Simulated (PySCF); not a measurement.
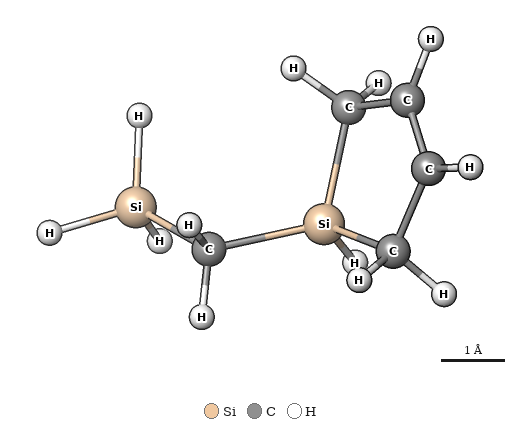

Fig. 1: The structure (ball-and-stick view, seen at a tilt).

# NMR shielding calculation, with input and output: C5H12Si2

The run: NMR shielding calculation of C5H12Si2. Method and program: GIAO wB97X/pcSseg-1 NMR shielding, non-relativistic, gas phase (PySCF 2.14.0).

The run did not end well. The geometry comes from this level: GFN2-xTB.

### Input
```
{"job": {"kind": "nmr", "xc": "wB97X", "basis": "pcSseg-1", "pop": true, "scf": {"diis": false, "max_cycle": 54}}, "charge": 0, "multiplicity": 1}
Si     3.008973    -0.304541    -0.148947
C      1.512645     0.861800    -0.112553
Si    -0.085754     0.136332    -0.839021
C     -1.629333     1.219272    -0.523215
C     -2.520229     0.349006     0.311398
C     -2.113821    -0.865845     0.635167
C     -0.772946    -1.337990     0.158817
H      2.741604    -1.496866     0.658194
H      3.289178    -0.700983    -1.529538
H      4.180938     0.385028     0.402106
H      1.762721     1.767868    -0.663285
H      1.331436     1.173130     0.916690
H      0.078768    -0.181516    -2.267456
H     -1.416219     2.148686     0.008621
H     -2.148280     1.506337    -1.438847
H     -3.475784     0.743986     0.628150
H     -2.712952    -1.536687     1.235603
H     -0.150795    -1.613354     1.012577
H     -0.889952    -2.244410    -0.436760
```

The first line tells a small driver script what to run in PySCF; the rest is the geometry in Å.

Hardware: 1 CPU thread, shared host.

Command:
```bash
OMP_NUM_THREADS=1 python <driver script> task.json out
```

### What the program printed
```
final grid: 144360 points
cycle   1  E = -776.5946238333  dE =  8.754e-01  |g| = 3.292e-01  |ddm| = 3.813e+00
cycle   2  E = -776.6215827318  dE = -2.696e-02  |g| = 1.769e-01  |ddm| = 5.024e-01
cycle   3  E = -776.6256289708  dE = -4.046e-03  |g| = 1.327e-01  |ddm| = 2.533e-01
cycle   4  E = -776.6273523875  dE = -1.723e-03  |g| = 9.958e-02  |ddm| = 1.686e-01
cycle   5  E = -776.6283254249  dE = -9.730e-04  |g| = 7.708e-02  |ddm| = 1.295e-01
cycle   6  E = -776.6288953916  dE = -5.700e-04  |g| = 5.935e-02  |ddm| = 9.930e-02
cycle   7  E = -776.6292367411  dE = -3.413e-04  |g| = 4.622e-02  |ddm| = 7.746e-02
cycle   8  E = -776.6294410394  dE = -2.043e-04  |g| = 3.590e-02  |ddm| = 6.004e-02
cycle   9  E = -776.6295644412  dE = -1.234e-04  |g| = 2.808e-02  |ddm| = 4.688e-02
cycle  10  E = -776.6296389778  dE = -7.454e-05  |g| = 2.195e-02  |ddm| = 3.652e-02
cycle  11  E = -776.6296842555  dE = -4.528e-05  |g| = 1.727e-02  |ddm| = 2.861e-02
cycle  12  E = -776.6297117896  dE = -2.753e-05  |g| = 1.362e-02  |ddm| = 2.244e-02
cycle  13  E = -776.6297285904  dE = -1.680e-05  |g| = 1.083e-02  |ddm| = 1.773e-02
cycle  14  E = -776.6297388452  dE = -1.025e-05  |g| = 8.680e-03  |ddm| = 1.409e-02
cycle  15  E = -776.6297450992  dE = -6.254e-06  |g| = 7.070e-03  |ddm| = 1.133e-02
cycle  16  E = -776.6297488902  dE = -3.791e-06  |g| = 5.878e-03  |ddm| = 9.270e-03
cycle  17  E = -776.6297511539  dE = -2.264e-06  |g| = 5.041e-03  |ddm| = 7.777e-03
cycle  18  E = -776.6297524601  dE = -1.306e-06  |g| = 4.488e-03  |ddm| = 6.743e-03
cycle  19  E = -776.6297531555  dE = -6.954e-07  |g| = 4.169e-03  |ddm| = 6.090e-03
cycle  20  E = -776.6297534519  dE = -2.964e-07  |g| = 4.029e-03  |ddm| = 5.735e-03
cycle  21  E = -776.6297534773  dE = -2.537e-08  |g| = 4.025e-03  |ddm| = 5.612e-03
cycle  22  E = -776.6297533085  dE =  1.687e-07  |g| = 4.118e-03  |ddm| = 5.657e-03
cycle  23  E = -776.6297529903  dE =  3.183e-07  |g| = 4.283e-03  |ddm| = 5.824e-03
cycle  24  E = -776.6297525470  dE =  4.433e-07  |g| = 4.499e-03  |ddm| = 6.079e-03
cycle  25  E = -776.6297519900  dE =  5.570e-07  |g| = 4.755e-03  |ddm| = 6.399e-03
cycle  26  E = -776.6297513218  dE =  6.682e-07  |g| = 5.044e-03  |ddm| = 6.772e-03
cycle  27  E = -776.6297505389  dE =  7.829e-07  |g| = 5.363e-03  |ddm| = 7.189e-03
cycle  28  E = -776.6297496330  dE =  9.059e-07  |g| = 5.709e-03  |ddm| = 7.645e-03
cycle  29  E = -776.6297485921  dE =  1.041e-06  |g| = 6.083e-03  |ddm| = 8.140e-03
cycle  30  E = -776.6297474010  dE =  1.191e-06  |g| = 6.483e-03  |ddm| = 8.673e-03
cycle  31  E = -776.6297460412  dE =  1.360e-06  |g| = 6.913e-03  |ddm| = 9.245e-03
cycle  32  E = -776.6297444907  dE =  1.550e-06  |g| = 7.371e-03  |ddm| = 9.856e-03
cycle  33  E = -776.6297427244  dE =  1.766e-06  |g| = 7.862e-03  |ddm| = 1.051e-02
cycle  34  E = -776.6297407132  dE =  2.011e-06  |g| = 8.385e-03  |ddm| = 1.121e-02
cycle  35  E = -776.6297384238  dE =  2.289e-06  |g| = 8.943e-03  |ddm| = 1.195e-02
cycle  36  E = -776.6297358182  dE =  2.606e-06  |g| = 9.539e-03  |ddm| = 1.275e-02
cycle  37  E = -776.6297328530  dE =  2.965e-06  |g| = 1.017e-02  |ddm| = 1.360e-02
cycle  38  E = -776.6297294788  dE =  3.374e-06  |g| = 1.085e-02  |ddm| = 1.451e-02
cycle  39  E = -776.6297256395  dE =  3.839e-06  |g| = 1.158e-02  |ddm| = 1.547e-02
cycle  40  E = -776.6297212709  dE =  4.369e-06  |g| = 1.235e-02  |ddm| = 1.650e-02
cycle  41  E = -776.6297163002  dE =  4.971e-06  |g| = 1.317e-02  |ddm| = 1.760e-02
cycle  42  E = -776.6297106446  dE =  5.656e-06  |g| = 1.405e-02  |ddm| = 1.878e-02
cycle  43  E = -776.6297042094  dE =  6.435e-06  |g| = 1.499e-02  |ddm| = 2.003e-02
cycle  44  E = -776.6296968876  dE =  7.322e-06  |g| = 1.599e-02  |ddm| = 2.136e-02
cycle  45  E = -776.6296885567  dE =  8.331e-06  |g| = 1.705e-02  |ddm| = 2.279e-02
cycle  46  E = -776.6296790780  dE =  9.479e-06  |g| = 1.819e-02  |ddm| = 2.431e-02
cycle  47  E = -776.6296682928  dE =  1.079e-05  |g| = 1.940e-02  |ddm| = 2.593e-02
cycle  48  E = -776.6296560218  dE =  1.227e-05  |g| = 2.069e-02  |ddm| = 2.766e-02
cycle  49  E = -776.6296420592  dE =  1.396e-05  |g| = 2.207e-02  |ddm| = 2.950e-02
cycle  50  E = -776.6296261732  dE =  1.589e-05  |g| = 2.355e-02  |ddm| = 3.147e-02
cycle  51  E = -776.6296080971  dE =  1.808e-05  |g| = 2.512e-02  |ddm| = 3.357e-02
cycle  52  E = -776.6295875310  dE =  2.057e-05  |g| = 2.679e-02  |ddm| = 3.581e-02
cycle  53  E = -776.6295641292  dE =  2.340e-05  |g| = 2.858e-02  |ddm| = 3.819e-02
cycle  54  E = -776.6295375038  dE =  2.663e-05  |g| = 3.048e-02  |ddm| = 4.074e-02
SCF not converged, last energy = -776.6295375038
```

### What the run reported

- outcome: not converged
- total energy: −776.629538 hartree
- HOMO: −9.33 eV
- LUMO: 2.75 eV
- dipole moment: 0.71 D
- wall time: 71 s
- peak memory: 0.92 GiB

### What went wrong

Some settings of this run were drawn to be unusual or wrong. The run did not converge. At least one of its steps failed, so the values that rest on that step are not results.

Hardware: one thread of Arm Neoverse V1. The machine was shared with other jobs.
